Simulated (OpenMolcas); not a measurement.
## Excited-state calculation of CH2BN (part 1 of 3)

CH2BN, multiplicity 3, computed with NEVPT2/ANO-XS-VDZP (OpenMolcas 26.06).

The geometry is that of the parent species in another charge or spin state. The geometry comes from this level: GFN2-xTB.

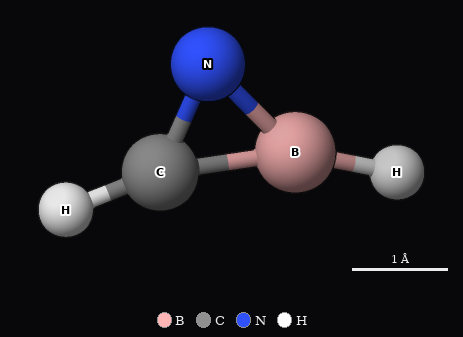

Figure 1. The structure (ball-and-stick view, seen at a tilt).

## Input
```
&GATEWAY
Coord
5
angstrom
B       -0.695180      -0.126390      -0.264490
C        0.611740       0.300510       0.218960
N        0.366640      -0.976610       0.219110
H       -1.756790      -0.056700      -0.690500
H        1.473590       0.859180       0.516910
Basis
ANO-XS-VDZP
Group
NoSym
RICD
&SEWARD
&RASSCF
FileOrb
$CurrDir/step2.RasOrb
Spin
3
Nactel
2 0 0
Inactive
9
Ras2
3
CIRoot
3 3 1
OrbListing
Nothing
&CASPT2
PC-NEVPT2
Multistate
all
```

Machine: 1 thread of Arm Neoverse V2, 24 GiB of memory available, shared host.

Launch command:
```bash
export MOLCAS_MEM=1860
pymolcas step4.input > step4.log
```

## Output
```
--- Start Module: gateway ---

                                              &GATEWAY

                       available to each process: 1.9 GB of memory, 1 thread

++    Symmetry information:
      ---------------------

                    Character Table for C1

                             E
                    a        1  x, y, xy, Rz, z, xz, Ry, yz, Rx, I
--

++    Basis set information:
      ----------------------

      Basis set label: B.ANO-XS...3S2P1D.

      Electronic valence basis set:
      ------------------
      Associated Effective Charge   5.000000 au
      Associated Actual Charge      5.000000 au
      Nuclear Model: Finite nucleus - Gaussian distribution
        Gaussian exponent, Xi/bohr**(-2):  7.11787E+08

      Shell  nPrim  nBasis  Cartesian Spherical Contaminant
         s       8       3        X
         p       4       2        X
         d       1       1                 X

      Basis set label: C.ANO-XS...3S2P1D.

      Electronic valence basis set:
      ------------------
      Associated Effective Charge   6.000000 au
      Associated Actual Charge      6.000000 au
      Nuclear Model: Finite nucleus - Gaussian distribution
        Gaussian exponent, Xi/bohr**(-2):  6.80775E+08

      Shell  nPrim  nBasis  Cartesian Spherical Contaminant
         s       8       3        X
         p       4       2        X
         d       1       1                 X

      Basis set label: N.ANO-XS...3S2P1D.

      Electronic valence basis set:
      ------------------
      Associated Effective Charge   7.000000 au
      Associated Actual Charge      7.000000 au
      Nuclear Model: Finite nucleus - Gaussian distribution
        Gaussian exponent, Xi/bohr**(-2):  6.28656E+08

      Shell  nPrim  nBasis  Cartesian Spherical Contaminant
         s       8       3        X
         p       4       2        X
         d       1       1                 X

      Basis set label: H.ANO-XS...2S1P.

      Electronic valence basis set:
      ------------------
      Associated Effective Charge   1.000000 au
      Associated Actual Charge      1.000000 au
      Nuclear Model: Finite nucleus - Gaussian distribution
        Gaussian exponent, Xi/bohr**(-2):  2.12482E+09

      Shell  nPrim  nBasis  Cartesian Spherical Contaminant
         s       4       2        X
         p       1       1        X
--

++    Molecular structure info:
      -------------------------

                    ************************************************
                    **** Cartesian Coordinates / bohr, angstrom ****
                    ************************************************

     Center  Label                x              y              z                     x              y              z
        1      B1              -1.313700      -0.238842      -0.499814             -0.695180      -0.126390      -0.264490
        2      C2               1.156021       0.567882       0.413774              0.611740       0.300510       0.218960
        3      N3               0.692849      -1.845525       0.414058              0.366640      -0.976610       0.219110
        4      H4              -3.319852      -0.107147      -1.304856             -1.756790      -0.056700      -0.690500
        5      H5               2.784682       1.623615       0.976818              1.473590       0.859180       0.516910

                    ***************************************
                    *    InterNuclear Distances / bohr    *
                    ***************************************

               1 B1            2 C2            3 N3            4 H4            5 H5
    1 B1       0.000000
    2 C2       2.754082        0.000000
    3 N3       2.728155        2.457450        0.000000
    4 H4       2.165660        4.841776        4.698765        0.000000
    5 H5       4.737712        2.020922        4.089914        6.742915        0.000000

                    *******************************************
                    *    InterNuclear Distances / angstrom    *
                    *******************************************

               1 B1            2 C2            3 N3            4 H4            5 H5
    1 B1       0.000000
    2 C2       1.457397        0.000000
    3 N3       1.443677        1.300427        0.000000
    4 H4       1.146018        2.562157        2.486479        0.000000
    5 H5       2.507089        1.069426        2.164289        3.568197        0.000000

                    **************************************
                    *    Valence Bond Angles / degree    *
                    **************************************
                          Atom centers                 Phi
                      2 C2       1 B1       3 N3        53.26
                      2 C2       1 B1       4 H4       159.42
                      3 N3       1 B1       4 H4       147.32
                      1 B1       2 C2       3 N3        62.83
                      1 B1       2 C2       5 H5       165.50
                      3 N3       2 C2       5 H5       131.67
                      1 B1       3 N3       2 C2        63.91

           ***************************************************************
           *              Valence Dihedral Angles / degree               *
           ***************************************************************
                    Atom centers                       Phi1     Phi2     Theta
           3 N3       1 B1       2 C2       5 H5         53.26   165.50  -179.97
           4 H4       1 B1       2 C2       5 H5        159.42   165.50     0.26
           3 N3       2 C2       1 B1       4 H4         62.83   159.42  -179.77
           2 C2       3 N3       1 B1       4 H4         63.91   147.32   179.85
           1 B1       3 N3       2 C2       5 H5         63.91   131.67   179.99
--

            Nuclear Potential Energy             51.73485690 au

--- Stop Module: gateway /rc=_RC_ALL_IS_WELL_ ---

--- Start Module: seward ---

                                              &SEWARD

                       available to each process: 1.9 GB of memory, 1 thread

               SEWARD will generate:
                  Multipole Moment integrals up to order  2
                  Kinetic Energy integrals
                  Nuclear Attraction integrals (finite nuclei - Gaussian type)
                  One-Electron Hamiltonian integrals
                  Velocity integrals
                  Orbital angular momentum around (  0.2196  -0.5158   0.1263 )
                  Velocity quadrupole around (  0.2196  -0.5158   0.1263 )
                  RI decomposed two-electron repulsion integrals stored Cholesky style
                   - acCD auxiliary basis
                   - CD Threshold:   1.00E-04

                   Integrals are discarded if absolute value <: 1.00E-14
                   Integral cutoff threshold is set to       <: 1.00E-16

            Nuclear Potential Energy             51.73485690 au

      Basis set specifications :
      Symmetry species         a
      Basis functions           52

--- Stop Module: seward /rc=_RC_ALL_IS_WELL_ ---

--- Start Module: rasscf ---

                                              &RASSCF

                       available to each process: 1.9 GB of memory, 1 thread

      Header of the ONEINT file:
      --------------------------

      OrdInt status: non-squared

      Cartesian coordinates in angstrom:
      -----------------------------------------------------
      No.  Label        X            Y            Z
      -----------------------------------------------------
       1   B1        -0.69518000  -0.12639000  -0.26449000
       2   C2         0.61174000   0.30051000   0.21896000
       3   N3         0.36664000  -0.97661000   0.21911000
       4   H4        -1.75679000  -0.05670000  -0.69050000
       5   H5         1.47359000   0.85918000   0.51691000
      -----------------------------------------------------
      Nuclear repulsion energy =   51.73485690

++    Wave function specifications:
      -----------------------------

      Number of closed shell electrons          18
      Number of electrons in active shells       2
      Max number of holes in RAS1 space          0
      Max nr of electrons in RAS3 space          0
      Number of inactive orbitals                9
      Number of active orbitals                  3
      Number of secondary orbitals              40
      Spin quantum number                      1.0
      State symmetry                             1
--

++    Orbital specifications:
      -----------------------

      Symmetry species                           1
                                                 a
      Frozen orbitals                            0
      Inactive orbitals                          9
      Active orbitals                            3
      RAS1 orbitals                              0
      RAS2 orbitals                              3
      RAS3 orbitals                              0
      Secondary orbitals                        40
      Deleted orbitals                           0
      Number of basis functions                 52
--

++    CI expansion specifications:
      ----------------------------

      Number of CSFs                             3
      Number of determinants                     3
      Number of root(s) required                 3
      Root chosen for geometry opt.              3
      CI roots used                              1     2     3
      weights                                0.333 0.333 0.333
      highest root included in the CI            3
      max. size of the explicit Hamiltonian      3
--

++    Optimization specifications:
      ----------------------------

      RASSCF algorithm: LK RI/DF
      Maximum number of macro iterations       200
      Maximum number of SX iterations          100
      Threshold for RASSCF energy            1.000E-08
      Threshold for max MO rotation          1.000E-01
      Threshold for max BLB element          1.000E-04
      Level shift parameter                  5.000E-01
      Make Quasi-Newton update
--

      The MO-coefficients are taken from the file:
      step2.RasOrb
      Title: RASSCF average (pseudo-natural) orbitals

      Total molecular charge    0.00

      ************************************************************************************************************************
      *                                            Wave function control section                                             *
      ************************************************************************************************************************

                                         RASSCF iterations: Energy and convergence statistics
                                         ----------------------------------------------------

          iter iter root      energy       change     param      element    value   shift minimum  type update hh:mm:ss
 Nr of preliminary CI iterations:   1
        1   1    5    0  -117.86461736    0.00E+00  -2.57E-02    9  30 1  3.39E-02*  0.28   0.00    SX    NO    0:00:00
        2   1    5    0  -117.86876386   -4.15E-03* -1.68E-02    9  12 1  1.89E-02*  0.29   0.00    SX    NO    0:00:00
        3   1    5    0  -117.86972264   -9.59E-04*  9.69E-03    6  10 1  1.10E-02*  0.29   0.00    SX    NO    0:00:00
        4   1    5    0  -117.87002598   -3.03E-04* -6.24E-03    9  12 1  7.00E-03*  0.29   0.00    SX    NO    0:00:00
        5   1    5    0  -117.87013639   -1.10E-04* -2.70E-03    6  10 1  4.41E-03*  0.29   0.74    QN   YES    0:00:00
        6   1    4    0  -117.87018653   -5.01E-05*  3.80E-03    6  10 1  2.10E-03*  0.29   1.68    QN   YES    0:00:00
        7   1    4    0  -117.87021393   -2.74E-05*  2.23E-03    9  12 1  1.20E-03*  0.29   1.42    QN   YES    0:00:00
        8   1    4    0  -117.87022118   -7.25E-06* -9.20E-04    9  12 1  6.35E-04*  0.29   1.34    QN   YES    0:00:00
        9   1    4    0  -117.87022264   -1.46E-06* -4.64E-04    9  12 1  1.65E-04*  0.29   1.37    QN   YES    0:00:00
       10   1    4    0  -117.87022301   -3.67E-07*  3.70E-04    8  10 1  1.21E-04*  0.29   1.43    QN   YES    0:00:00
       11   1    4    0  -117.87022312   -1.12E-07*  1.95E-04    8  10 1  8.57E-05   0.29   1.45    QN   YES    0:00:00
       12   1    4    0  -117.87022316   -4.06E-08*  1.74E-04    8  10 1  5.23E-05   0.29   1.58    QN   YES    0:00:00
       13   1    3    0  -117.87022318   -2.00E-08* -1.07E-04    8  10 1  2.27E-05   0.29   1.50    QN   YES    0:00:00
       14   1    3    0  -117.87022319   -7.45E-09   4.67E-05   11  18 1 -1.27E-05   0.29   1.38    QN   YES    0:00:00
      Convergence after 14 iterations
       15   1    3    0  -117.87022319   -1.71E-09   4.67E-05    8  14 1  6.18E-06   0.29   1.38    QN   YES    0:00:00

      ************************************************************************************************************************
                                                      Wave function printout:
                       occupation of active orbitals, and spin coupling of open shells (u,d: Spin up or down)
      ************************************************************************************************************************

      Note: transformation to natural orbitals
      has been made, which may change the order of the CSFs.

      printout of CI-coefficients larger than  0.05 for root  1
      energy=    -117.962517
      conf/sym  111     Coeff  Weight
             1  uu0  -0.85908 0.73801
             2  u0u   0.51185 0.26199

      printout of CI-coefficients larger than  0.05 for root  2
      energy=    -117.901410
      conf/sym  111     Coeff  Weight
             1  uu0   0.51185 0.26199
             2  u0u   0.85908 0.73801
```

The OpenMolcas run behind this (5 atoms in its input) needed 3.3 s (wall time) on one thread of Arm Neoverse V2. The machine was shared with other jobs.
